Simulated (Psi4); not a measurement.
**MP2/def2-SVP (density fitting, density fitting for correlation, sweep point 6) run of NH3 (ammonia)**

Aim: the vertical singlet–triplet gap of NH3 (ammonia) at MP2/def2-SVP (density fitting, density fitting for correlation, sweep point 6), from 2 runs. 

The calculation is run with Psi4 1.11.

4 further runs of the same task are left out: 4 set aside as unsound or not needed.

### Step 1. Starting point

The species is NH3 (4 atoms), meant as a singlet with charge 0. SMILES: `N`. The coordinates come from a PBE0-D4/def2-TZVP relaxation.

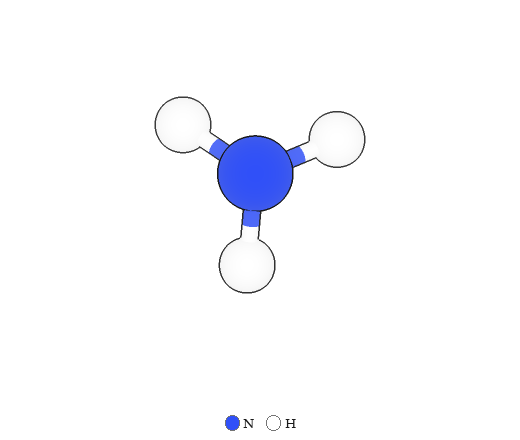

The structure, seen from a chosen angle (nitrogen blue, hydrogen white).

### Step 2. A single-point energy at MP2/def2-SVP (density fitting, density fitting for correlation, sweep point 6)

File h3n.dat:

```
memory 1.6 GB

molecule {
  0 1
  N     -0.069910     0.249470     0.110930
  H      0.490470    -0.301820     0.749180
  H     -0.887480    -0.301940    -0.118910
  H      0.466920     0.354280    -0.741200
  symmetry c1
}

set {
  basis def2-SVP
  puream true
  scf_type df
  num_frozen_docc 1
  d_convergence 1e-08
  e_convergence 1e-08
}

E, wfn = energy('mp2', return_wfn=True)
```

Launch:

```
psi4 h3n.dat h3n.out -n 1
```

h3n.out:

```text
[...]
  Running in c1 symmetry.
[...]
  Nuclear repulsion =   11.949539011427511
[...]
  Multiplicity = 1
[...]
  Nalpha       = 5
  Nbeta        = 5
[...]
    Number of basis functions: 29
[...]
   @DF-RHF iter   1:   -56.07243790959465   -4.09617e-01   1.35428e-02 DIIS/ADIIS
[...]
   @DF-RHF iter  10:   -56.14873108390594   -5.96856e-13   2.07065e-09 DIIS
[...]
    Orbital Energies [Eh]
    ---------------------
    Doubly Occupied:
       1A    -15.534834     2A     -1.118631     3A     -0.620693
       4A     -0.620688     5A     -0.419485
[...]
  @DF-RHF Final Energy:   -56.14873108390594
   => Energetics <=
    Nuclear Repulsion Energy =             11.9495390114275111
    One-Electron Energy =                 -99.5678803753839077
    Two-Electron Energy =                  31.4696102800504605
    Total Energy =                        -56.1487310839059433
[...]
 Multipole Moments:
 ------------------------------------------------------------------------------------
     Multipole            Electronic (a.u.)      Nuclear  (a.u.)        Total (a.u.)
 ------------------------------------------------------------------------------------
 L = 1.  Multiply by 2.5417464519 to convert [e a0] to [Debye]
 Dipole X            :         -0.0427202            0.2156503            0.1729300
 Dipole Y            :          0.1524230           -0.7695439           -0.6171209
 Dipole Z            :          0.0677776           -0.3421840           -0.2744064
 Magnitude           :                                                    0.6971671
[...]
```

Run time: 2.5 s. Hardware: 1 thread of Intel Xeon at 2.70GHz, shared host; peak memory 0.19 GiB.

### Step 3. The triplet at the same level

File h3n.dat:

```
memory 1600 mb

molecule geom {
  0 3
  N     -0.069910     0.249470     0.110930
  H      0.490470    -0.301820     0.749180
  H     -0.887480    -0.301940    -0.118910
  H      0.466920     0.354280    -0.741200
  symmetry c1
}

set globals {
  reference uhf
  puream true
  scf_type df
  num_frozen_docc 1
  d_convergence 1e-08
  e_convergence 1e-08
  maxiter 100
}

energy('mp2/def2-SVP')
```

Launch:

```
psi4 -n 1 h3n.dat h3n.out
```

h3n.out:

```text
[...]
  Running in c1 symmetry.
[...]
  Nuclear repulsion =   11.949539011427511
[...]
  Multiplicity = 3
[...]
  Nalpha       = 6
  Nbeta        = 4
[...]
    Number of basis functions: 29
[...]
   @DF-UHF iter   1:   -55.89269124096693   -2.29870e-01   6.39773e-03 DIIS/ADIIS
[...]
   @DF-UHF iter  11:   -55.91490141321841   -1.61293e-12   8.25122e-09 DIIS
[...]
   @S^2 Observed:                2.005122778E+00
[...]
    Orbital Energies [Eh]
    ---------------------
    Alpha Occupied:
       1A    -15.716644     2A     -1.312410     3A     -0.759732
       4A     -0.759728     5A     -0.690890     6A     -0.110006
    Alpha Virtual:
       7A      0.182734     8A      0.182736     9A      0.649978
      10A      0.649985    11A      0.770651    12A      0.789857
      13A      0.973601    14A      0.973602    15A      1.043742
      16A      1.356592    17A      1.356603    18A      1.814505
      19A      1.855414    20A      2.008145    21A      2.008155
      22A      2.322371    23A      2.322378    24A      2.645524
      25A      3.013665    26A      3.013674    27A      3.126443
[...]
  @DF-UHF Final Energy:   -55.91490141321841
   => Energetics <=
    Nuclear Repulsion Energy =             11.9495390114275111
    One-Electron Energy =                 -98.1076763988014591
    Two-Electron Energy =                  30.2432359741555459
    Total Energy =                        -55.9149014132184092
  UHF NO Occupations:
  HONO-2 :    4  A 1.9982060
  HONO-1 :    5  A 1.0000000
[...]
 Multipole Moments:
 ------------------------------------------------------------------------------------
     Multipole            Electronic (a.u.)      Nuclear  (a.u.)        Total (a.u.)
 ------------------------------------------------------------------------------------
 L = 1.  Multiply by 2.5417464519 to convert [e a0] to [Debye]
 Dipole X            :         -0.3020863            0.2156503           -0.0864360
 Dipole Y            :          1.0779553           -0.7695439            0.3084114
 Dipole Z            :          0.4792956           -0.3421840            0.1371116
 Magnitude           :                                                    0.3484083
[...]
```

Run time: 2.6 s. Hardware: 1 thread of Intel Xeon at 2.70GHz, shared host; peak memory 0.19 GiB.

### Step 4. Summary of results

Level: MP2/def2-SVP (density fitting, density fitting for correlation, sweep point 6), 1 core orbital frozen.

```
                                                           quantity         value
                                              singlet: total energy  -56.33497 Eh
                       singlet: HOMO energy (Hartree–Fock orbitals)     -11.41 eV
                       singlet: LUMO energy (Hartree–Fock orbitals)       4.83 eV
                     singlet: HOMO–LUMO gap (Hartree–Fock orbitals)      16.24 eV
                singlet: correlation energy (1 core orbital frozen)    -186.2 mEh
                                              triplet: total energy  -56.07367 Eh
triplet: HOMO energy (Hartree–Fock orbitals) (highest over α and β)      -2.99 eV
 triplet: LUMO energy (Hartree–Fock orbitals) (lowest over α and β)       0.23 eV
                triplet: correlation energy (1 core orbital frozen)    -158.8 mEh
                         triplet: ⟨S²⟩ of the reference determinant         2.005
                   vertical energy of the triplet above the singlet      7.111 eV
```

**Reading.** At this shape the triplet lies 7.11 eV (686 kJ/mol) above the singlet.
